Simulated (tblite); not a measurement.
C₄H₂FN₂P: molecular dynamics

C₄H₂FN₂P, computed with GFN2-xTB Langevin dynamics, gas phase (tblite 0.8.0).

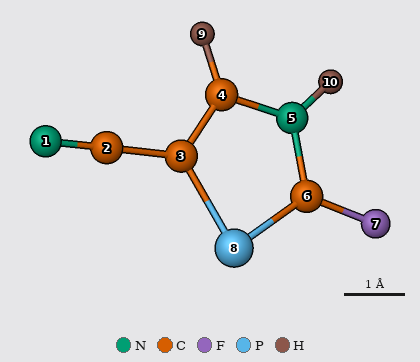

Fig. 1: The structure as given in the input (ball-and-stick view, seen at a tilt; atoms are numbered from 1 in the order of the input).

Input file:
```
{"job": {"kind": "md", "xc": "GFN2-xTB", "basis": "xTB", "temperature": 300, "steps": 2000, "every": 50}, "charge": 0, "multiplicity": 1}
N      3.445632     0.293690     0.333264
C      2.305794     0.288174     0.204350
C      0.913398     0.293030     0.044731
C      0.126397    -0.825066     0.173212
N     -1.182516    -0.560830    -0.027839
C     -1.414213     0.743649    -0.308543
F     -2.691260     1.081922    -0.519222
P     -0.027598     1.758648    -0.348660
H      0.455194    -1.821138     0.405584
H     -1.921944    -1.247424     0.020595
```

The first line tells a small driver script what to run in tblite; the rest is the geometry in Å.

Hardware: 1 CPU thread, shared host.

Launch command:
```bash
OMP_NUM_THREADS=1 python <driver script> task.json out
```

What the program printed:
```
t/fs     T/K      E/eV
    0.0   254.2   -615.63683
   25.0   152.3   -615.49112
   50.0   164.5   -615.41676
   75.0   244.5   -615.39477
  100.0   167.0   -615.39325
  125.0   203.4   -615.49270
  150.0   165.8   -615.38490
  175.0   221.1   -615.39540
  200.0   170.7   -615.41543
  225.0   189.1   -615.42068
  250.0   307.7   -615.54771
  275.0   249.9   -615.43484
  300.0   225.3   -615.30452
  325.0   311.2   -615.34530
  350.0   359.4   -615.24853
  375.0   383.3   -615.30110
  400.0   304.3   -615.26151
  425.0   415.5   -615.32955
  450.0   429.8   -615.26009
  475.0   350.2   -615.17148
  500.0   349.6   -615.31192
  525.0   352.0   -615.15732
  550.0   393.3   -615.24582
  575.0   299.0   -615.16221
  600.0   301.2   -615.18370
  625.0   358.8   -615.22796
  650.0   287.0   -615.31851
  675.0   269.0   -615.34620
  700.0   188.2   -615.28502
  725.0   322.3   -615.42065
  750.0   308.1   -615.42852
  775.0   284.5   -615.39218
  800.0   339.7   -615.39929
  825.0   513.8   -615.46136
  850.0   476.6   -615.40985
  875.0   401.2   -615.28951
  900.0   300.5   -615.16877
  925.0   351.6   -615.20940
  950.0   433.3   -615.28771
  975.0   423.7   -615.23114
 1000.0   323.0   -615.09512
```

Trajectory as extended XYZ (Å, eV, eV/Å), 21 of the 41 frames kept, from step=0 to step=40:
```
10
Properties=species:S:1:pos:R:3:forces:R:3 step=0 time_fs=0.0 energy=-615.63683 temperature=254.2
N     3.4456    0.2937    0.3333   -0.0052  -0.0025  -0.0004
C     2.3058    0.2882    0.2044   -0.0007   0.0054  -0.0002
C     0.9134    0.2930    0.0447    0.0007   0.0042  -0.0012
C     0.1264   -0.8251    0.1732    0.0036   0.0010  -0.0006
N    -1.1825   -0.5608   -0.0278    0.0008  -0.0026   0.0011
C    -1.4142    0.7436   -0.3085    0.0001   0.0001   0.0004
F    -2.6913    1.0819   -0.5192   -0.0003   0.0003  -0.0019
P    -0.0276    1.7586   -0.3487    0.0063  -0.0012   0.0018
H     0.4552   -1.8211    0.4056   -0.0013  -0.0022  -0.0009
H    -1.9219   -1.2474    0.0206   -0.0040  -0.0024   0.0019
10
Properties=species:S:1:pos:R:3:forces:R:3 step=2 time_fs=50.0 energy=-615.41676 temperature=164.5
N     3.3986    0.1917    0.2355    1.0828  -0.0783   0.2043
C     2.2611    0.2192    0.1872   -1.2307   0.2653  -0.4556
C     0.8665    0.2824    0.0138   -0.2890  -0.9438   0.8728
C     0.0564   -0.8307    0.2769    1.5835   0.8409  -0.7990
N    -1.2378   -0.5935    0.0423    0.2022   0.2169   0.3523
C    -1.4601    0.7183   -0.2549   -0.2997  -0.5283  -0.2830
F    -2.6933    1.0164   -0.6645   -0.3582   0.1552   0.2626
P    -0.0831    1.7354   -0.3555    0.1592  -0.0593  -0.1279
H     0.4340   -1.8280    0.3955   -0.0760  -0.0580   0.3124
H    -1.8636   -1.3154    0.3522   -0.7741   0.1894  -0.3388
10
Properties=species:S:1:pos:R:3:forces:R:3 step=4 time_fs=100.0 energy=-615.39325 temperature=167.0
N     3.3254    0.1058    0.1031    0.7495   0.0118   0.2784
C     2.1901    0.2020    0.1715   -1.2003  -0.0280  -0.6363
C     0.7855    0.2676    0.0145    0.0271  -0.2529   0.6686
C    -0.0573   -0.7979    0.2766    0.4547  -0.3239  -0.8471
N    -1.3410   -0.5278   -0.0185    0.0287   1.9725  -0.2555
C    -1.5530    0.8067   -0.4107    0.6466  -1.8947   0.6127
F    -2.8450    1.0240   -0.6776    0.2058   0.5248  -0.0003
P    -0.0963    1.7379   -0.4525   -0.5149   0.1517  -0.2231
H     0.2657   -1.8333    0.3522   -0.1427   0.3755   0.4399
H    -2.1424   -1.0695    0.2283   -0.2545  -0.5368  -0.0374
10
Properties=species:S:1:pos:R:3:forces:R:3 step=6 time_fs=150.0 energy=-615.38490 temperature=165.8
N     3.2882    0.1568    0.1118    0.2111   0.1292   0.1970
C     2.1442    0.2380    0.1462    0.9740  -0.3819  -0.1395
C     0.7732    0.2510    0.0219   -0.4125  -0.4460   0.3609
C    -0.0354   -0.8556    0.2284    0.9570  -0.1179  -0.4103
N    -1.2843   -0.5959   -0.1208   -2.3800   1.9254  -0.3519
C    -1.5255    0.7331   -0.4444    2.6745  -0.3119   0.2474
F    -2.7120    1.1750   -0.7754   -1.1044  -0.2658  -0.1015
P    -0.0656    1.7177   -0.4903   -1.1919  -0.6550   0.0628
H     0.2046   -1.8937    0.4319    0.3079   0.4646   0.1493
H    -2.0814   -1.1976    0.0073   -0.0357  -0.3406  -0.0142
10
Properties=species:S:1:pos:R:3:forces:R:3 step=8 time_fs=200.0 energy=-615.41543 temperature=170.7
N     3.3526    0.1753    0.3724    1.3285  -0.0227   0.0808
C     2.2345    0.1984    0.1611   -0.5873  -0.0407   0.2339
C     0.8585    0.2330    0.0170   -0.5430   0.4263  -0.6361
C     0.0308   -0.8497    0.1563    0.9653   0.1252   0.2193
N    -1.2294   -0.5812   -0.1087   -3.5617   1.0432  -0.2588
C    -1.4663    0.7509   -0.4906    1.5074  -1.2312   0.5902
F    -2.7366    1.0758   -0.7089   -0.0124   0.0061  -0.0471
P    -0.0042    1.6941   -0.5362   -0.7375  -0.1389  -0.0114
H     0.3844   -1.8036    0.4411   -0.0310  -0.7337   0.2195
H    -2.1027   -1.1533    0.0965    1.6718   0.5664  -0.3903
10
Properties=species:S:1:pos:R:3:forces:R:3 step=10 time_fs=250.0 energy=-615.54771 temperature=307.7
N     3.4212    0.4314    0.4604    0.4531  -0.0762   0.2040
C     2.2921    0.3103    0.3206    0.1448   0.1598  -0.2550
C     0.9276    0.2775    0.0615   -0.2219  -0.5992  -0.1179
C     0.1493   -0.8504    0.1753    0.1373  -0.5745   0.7034
N    -1.1555   -0.6188   -0.0736   -0.8516  -0.2528  -0.0948
C    -1.3593    0.6636   -0.4939    0.3662  -0.3507   0.2219
F    -2.6057    0.9853   -0.8082   -0.4661   0.1168  -0.0892
P     0.0359    1.6755   -0.5423   -0.4511   0.2830  -0.0589
H     0.4857   -1.8315    0.5158   -0.1805   0.4692  -0.1515
H    -1.9414   -1.2920    0.0947    1.0698   0.8246  -0.3621
10
Properties=species:S:1:pos:R:3:forces:R:3 step=12 time_fs=300.0 energy=-615.30452 temperature=225.3
N     3.4886    0.5272    0.6022    2.1903   0.1004   0.5343
C     2.4095    0.3214    0.3419   -3.1829   0.2712  -0.9047
C     1.0179    0.2810   -0.0043    1.1694   0.2671   0.7336
C     0.2269   -0.7744    0.2639   -0.4651  -1.0949  -0.1049
N    -1.0828   -0.6575   -0.0650    0.8891  -0.7143   0.2764
C    -1.3285    0.5736   -0.5295   -0.0526  -0.1766  -0.0949
F    -2.5329    0.8394   -0.9706   -1.1269   0.2139  -0.2564
P     0.0085    1.6071   -0.5565    0.6955   2.0397  -0.6776
H     0.5510   -1.6969    0.6310    0.4478  -1.1565   0.4845
H    -1.6209   -1.5073   -0.1179   -0.5644   0.2500   0.0097
10
Properties=species:S:1:pos:R:3:forces:R:3 step=14 time_fs=350.0 energy=-615.24853 temperature=359.4
N     3.4345    0.3283    0.5377   -2.7895   0.1761   0.1525
C     2.2628    0.3524    0.5048    3.5921  -0.0926   0.0521
C     0.9109    0.2815    0.2483   -0.8024   0.4987  -0.6197
C     0.1796   -0.8587    0.3694    0.1127  -1.5692  -0.4669
N    -1.0468   -0.8235   -0.2351    2.6028   0.9644   1.3206
C    -1.2632    0.3906   -0.7435   -2.1703   0.1846  -0.2959
F    -2.5689    0.5965   -1.0829    0.7103   0.0684  -0.3167
P    -0.0224    1.5240   -0.6349    0.7443   1.3697   0.1205
H     0.6598   -1.7857    0.6710   -0.5712   0.0851   0.1571
H    -1.6110   -1.5922   -0.3736   -1.4289  -1.6852  -0.1037
10
Properties=species:S:1:pos:R:3:forces:R:3 step=16 time_fs=400.0 energy=-615.26151 temperature=304.3
N     3.2729    0.3528    0.7078    2.5044   0.3947   0.7225
C     2.1890    0.3707    0.3894   -1.4146  -0.8984  -0.4630
C     0.8836    0.1315    0.0188   -1.8593  -0.1980   0.1100
C     0.1627   -1.0516    0.1902    1.0059   0.3403   0.7778
N    -1.1519   -0.9292   -0.0721    1.2443   1.1699  -0.7079
C    -1.4027    0.2764   -0.6085   -1.7239   0.7887  -1.2631
F    -2.5818    0.4232   -1.3305    0.8844  -0.2392   1.1532
P    -0.1699    1.4540   -0.5855    0.3835  -0.1075  -0.1228
H     0.5108   -1.9783    0.6249    0.1538   0.2082  -0.1141
H    -1.7426   -1.6836   -0.2345   -1.1786  -1.4587  -0.0927
10
Properties=species:S:1:pos:R:3:forces:R:3 step=18 time_fs=450.0 energy=-615.26009 temperature=429.8
N     3.3673    0.3260    0.7370   -1.2456   0.0431   0.2050
C     2.2266    0.2900    0.5561   -0.3111  -0.0251  -1.3496
C     0.8743    0.1499    0.0353    1.0599  -0.5061   1.2563
C     0.2063   -1.0613    0.2181    0.6067   1.4404  -0.1912
N    -1.0210   -0.9758   -0.3052   -1.0719  -0.5168   0.3236
C    -1.4090    0.2334   -0.7514   -0.9669   0.3287   0.1504
F    -2.7592    0.4446   -0.9479    1.3924  -0.5190  -0.1409
P    -0.1803    1.4029   -0.6838    0.9779   0.7594  -0.0054
H     0.5386   -1.8933    0.8063    0.0270  -0.2055  -0.3331
H    -1.7170   -1.6797   -0.2156   -0.4683  -0.7993   0.0848
10
Properties=species:S:1:pos:R:3:forces:R:3 step=20 time_fs=500.0 energy=-615.31192 temperature=349.6
N     3.2255    0.5557    0.7776   -0.1256  -0.3365  -0.4164
C     2.2413    0.1812    0.3147   -1.0441   0.2020   0.3151
C     0.8805   -0.0804   -0.0472    1.6196   2.7897  -0.4239
C     0.1894   -1.2055    0.1344    0.0088  -0.6800   0.2822
N    -1.0948   -1.0634   -0.2361   -0.5507   0.3482   0.3611
C    -1.4482    0.2432   -0.5378    0.1391  -1.6758  -0.0622
F    -2.7409    0.3825   -0.7974   -0.3771   0.2586  -0.1816
P    -0.1690    1.3508   -0.6626    1.0729  -1.0014   0.5954
H     0.5829   -2.0885    0.6227   -0.2686  -0.0344  -0.3929
H    -1.7287   -1.8371   -0.1317   -0.4742   0.1295  -0.0766
10
Properties=species:S:1:pos:R:3:forces:R:3 step=22 time_fs=550.0 energy=-615.24582 temperature=393.3
N     3.2379    0.4491    0.5598    1.7602   0.4230   0.4215
C     2.1617    0.2284    0.2656    1.0116  -0.0076   0.0529
C     0.8793   -0.0379   -0.0097   -2.9691  -0.1185  -1.2103
C     0.2601   -1.2664    0.1741   -0.0466   0.9292  -0.0778
N    -1.0814   -1.1319   -0.0275   -0.7200  -0.9477   0.2121
C    -1.4449    0.1299   -0.3665    0.2052  -0.2414  -0.4018
F    -2.7312    0.3212   -0.5847   -1.0367  -0.0858  -0.0906
P    -0.2537    1.3031   -0.6862    1.2619  -1.3134   1.1973
H     0.7641   -2.2054    0.4276   -0.5563   0.6173  -0.0272
H    -1.8252   -1.8618    0.0788    1.0899   0.7449  -0.0761
10
Properties=species:S:1:pos:R:3:forces:R:3 step=24 time_fs=600.0 energy=-615.18370 temperature=301.2
N     3.3824    0.2618    0.4276    1.1013   0.2336   0.0455
C     2.2699    0.2717    0.1842   -1.6718  -0.3583  -0.0316
C     0.8768    0.0845    0.0316   -0.7401  -0.5733  -0.0264
C     0.2683   -1.1224    0.4117   -1.2796   2.0640  -1.2685
N    -1.0775   -1.0418    0.2095   -2.0610  -1.3147  -0.6200
C    -1.5599    0.0656   -0.4223    0.5157   0.2524   0.8640
F    -2.9110    0.1503   -0.5314    0.9043  -0.1327  -0.0693
P    -0.3423    1.2568   -0.6299    0.7702   0.2483   0.0144
H     0.6733   -2.0678    0.5721    0.7017  -0.8671   0.6437
H    -1.8548   -1.7645    0.2495    1.7592   0.4478   0.4481
10
Properties=species:S:1:pos:R:3:forces:R:3 step=26 time_fs=650.0 energy=-615.31851 temperature=287.0
N     3.3447    0.2491    0.0878   -2.0960   0.2054  -0.1593
C     2.1801    0.2533    0.0664    1.9927  -0.2504   0.2979
C     0.7860    0.0841    0.1201    0.8558   1.5645  -0.4515
C     0.2189   -1.0385    0.5866   -0.8227  -1.0743   0.6643
N    -1.1461   -0.9671    0.5275   -0.2222  -1.5683  -0.4887
C    -1.6242    0.1262   -0.1314    1.8581   0.0903   0.2912
F    -2.8423    0.1180   -0.5992   -1.2389  -0.0739   0.1190
P    -0.4094    1.3116   -0.4636    0.1911  -0.4483  -0.0458
H     0.6959   -1.9449    0.9934   -0.3304   0.7809  -0.2691
H    -1.6379   -1.8671    0.6056   -0.1876   0.7742   0.0418
10
Properties=species:S:1:pos:R:3:forces:R:3 step=28 time_fs=700.0 energy=-615.28502 temperature=188.2
N     3.1704    0.5289   -0.1574    0.5834  -0.1519   0.0938
C     2.1106    0.2574    0.1796   -0.5245   0.4650   0.0847
C     0.7248    0.1298    0.3571    0.9785   1.8542  -1.7315
C     0.0735   -0.9422    0.8148    0.2725  -0.6332   0.5455
N    -1.2358   -0.8696    0.5616   -0.9933  -0.5753   0.0083
C    -1.6232    0.2516   -0.1028    0.4368   0.2032  -0.3175
F    -2.9531    0.3261   -0.3111    0.4778   0.1071  -0.1416
P    -0.3180    1.3154   -0.6004   -0.5422  -1.3445   1.2736
H     0.5675   -1.7133    1.3844   -0.4315  -0.2164  -0.1002
H    -1.8195   -1.6972    0.6133   -0.2574   0.2918   0.2849
10
Properties=species:S:1:pos:R:3:forces:R:3 step=30 time_fs=750.0 energy=-615.42852 temperature=308.1
N     3.1928    0.6301    0.0066   -1.9812  -0.4632   0.0368
C     2.0559    0.3817    0.0502    1.7854   0.1725   0.0985
C     0.6780    0.1373    0.1201   -0.5193  -0.5561   0.6942
C     0.0152   -0.8476    0.8817    1.7629   0.8376  -0.2369
N    -1.3007   -0.7059    0.8056   -2.4757  -0.4596   0.1229
C    -1.7137    0.3187    0.0237   -0.4407   0.4137  -0.2626
F    -3.0347    0.5972   -0.1572    0.6410  -0.6821   0.4449
P    -0.4722    1.2397   -0.6779    0.6615   0.4243  -0.4622
H     0.4893   -1.5356    1.5811   -0.2909   0.1459  -0.5032
H    -2.0496   -1.3131    1.1742    0.8569   0.1669   0.0676
10
Properties=species:S:1:pos:R:3:forces:R:3 step=32 time_fs=800.0 energy=-615.39929 temperature=339.7
N     3.0736    0.4605   -0.0541    1.8922   0.3636  -0.0549
C     1.9444    0.3956    0.0315   -0.9773  -0.6830  -0.2451
C     0.5822    0.1770    0.0988   -1.0285   0.2897   0.4449
C    -0.0294   -0.6609    1.0270    1.2198   0.9348  -0.4338
N    -1.3323   -0.4551    1.0402   -2.4342  -0.8871   1.1034
C    -1.7823    0.4645    0.1496   -1.9319  -0.5394   0.7849
F    -3.1590    0.6235    0.1794    1.4032  -0.0312  -0.1655
P    -0.6010    1.2250   -0.7851    0.9070  -0.0023  -0.2561
H     0.4258   -1.2773    1.7773    0.1768  -0.1437  -0.1693
H    -1.9847   -0.9581    1.6988    0.7728   0.6984  -1.0086
10
Properties=species:S:1:pos:R:3:forces:R:3 step=34 time_fs=850.0 energy=-615.40985 temperature=476.6
N     2.9190    0.3546   -0.3610   -2.4452  -0.2151   0.1508
C     1.7639    0.2602   -0.2161    2.3031   0.1300  -0.0110
C     0.3946    0.1824    0.0829    0.3426   1.2027  -1.9549
C    -0.1296   -0.5057    1.1050   -2.1012   0.2878  -0.3779
N    -1.5014   -0.3623    1.1614    0.9365   0.1228   0.5561
C    -1.9833    0.5425    0.2648    0.6675  -0.3312   0.0711
F    -3.2476    0.8976    0.4592   -0.3389  -0.0362  -0.2411
P    -0.8404    1.1033   -0.8999    0.2408  -0.1751   0.7113
H     0.4353   -1.1430    1.6928    0.4191  -0.9727   1.2009
H    -2.0539   -0.6972    1.9407   -0.0242  -0.0130  -0.1051
10
Properties=species:S:1:pos:R:3:forces:R:3 step=36 time_fs=900.0 energy=-615.16877 temperature=300.5
N     2.6754    0.4069   -0.6403    1.8982  -0.0641  -0.4630
C     1.6523    0.0597   -0.2890   -1.5816   0.5235   0.0600
C     0.3005    0.1212    0.0599   -0.0288  -0.5552  -0.8328
C    -0.2296   -0.4566    1.1602    0.0352  -1.3463   2.0328
N    -1.5313   -0.0958    1.3618    1.0331  -0.4461  -0.1970
C    -2.0203    0.6541    0.3764    0.8973   0.3335  -1.7647
F    -3.2916    0.9967    0.4270   -0.7036   0.2413   0.2132
P    -0.9295    0.9591   -0.9723   -0.1739  -0.1260   1.3799
H     0.2229   -1.2384    1.8910   -0.5999   1.7514  -1.3126
H    -1.9463   -0.1860    2.2511   -0.7761  -0.3120   0.8840
10
Properties=species:S:1:pos:R:3:forces:R:3 step=38 time_fs=950.0 energy=-615.28771 temperature=433.3
N     2.5745    0.2758   -0.9565    1.4648  -0.0068  -0.3135
C     1.5872    0.2888   -0.3912   -1.2987  -0.0461  -0.2181
C     0.2491    0.3217    0.0056   -0.0829  -1.3703   2.6901
C    -0.1750   -0.2180    1.2606   -0.1570   0.6336  -1.4867
N    -1.5359   -0.0659    1.4342    2.0469   0.0214  -0.9304
C    -2.0715    0.5173    0.3531   -0.4821   0.6710  -0.2615
F    -3.3401    0.9086    0.4880   -0.5010  -0.1056  -0.0147
P    -1.0545    0.9701   -0.9510   -0.3498   0.3095  -0.5113
H     0.4613   -0.8129    1.9007   -0.3398   0.3447   0.0911
H    -2.0395   -0.0224    2.2835   -0.3004  -0.4516   0.9551
10
Properties=species:S:1:pos:R:3:forces:R:3 step=40 time_fs=1000.0 energy=-615.09512 temperature=323.0
N     2.5807    0.1429   -0.8122    0.6239   0.2032  -0.6356
C     1.4916    0.3616   -0.5349    1.2589  -0.5790   0.6265
C     0.2693    0.3823    0.0600   -2.9649   0.6812  -0.2612
C    -0.1482   -0.0222    1.2902    0.8043  -0.4832   0.0308
N    -1.4699   -0.0596    1.5624    1.5995   0.9928  -2.1117
C    -2.1063    0.5375    0.5200   -2.6687  -0.3209   1.2303
F    -3.4762    0.6615    0.6994    1.3315  -0.0509  -0.3515
P    -1.1927    0.9461   -0.8250    0.2145   0.4694  -1.5284
H     0.5497   -0.3144    1.9998    0.9042  -0.6876   1.3104
H    -1.7159   -0.0861    2.4990   -1.1033  -0.2249   1.6905
```

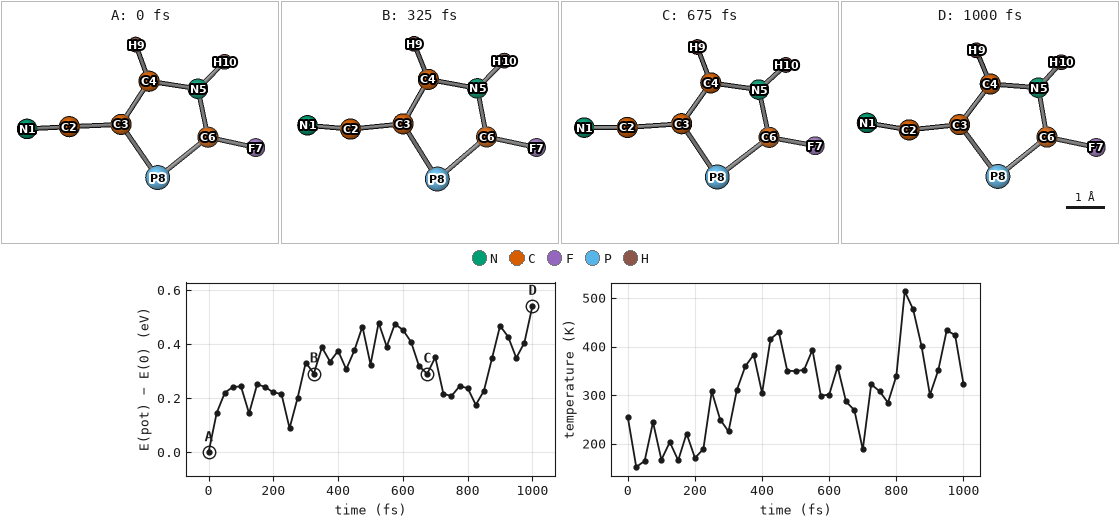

Fig. 2: Frames of the molecular dynamics (ball-and-stick, seen at a tilt) above the curves, on which the letters mark them. The trajectory kept here has 41 frames over 1000 fs. The temperature starts at 254 K, ranges from 152 to 514 K and averages 346 K over the second half. The potential energy ends 0.542 eV above its first value. After an unweighted best fit of the last frame on the first, the root-mean-square displacement is 0.11 Å.

Key numbers:

```json
{"quantity": "outcome", "value": "finished"}
{"quantity": "mean temperature over the second half", "value": "346 K"}
{"quantity": "trajectory", "value": "41 frames kept, 1000 fs"}
{"quantity": "wall time", "value": "13 s"}
{"quantity": "peak memory", "value": "0.18 GiB"}
```

Hardware: one thread of AMD EPYC 7R43. The machine was shared with other jobs.
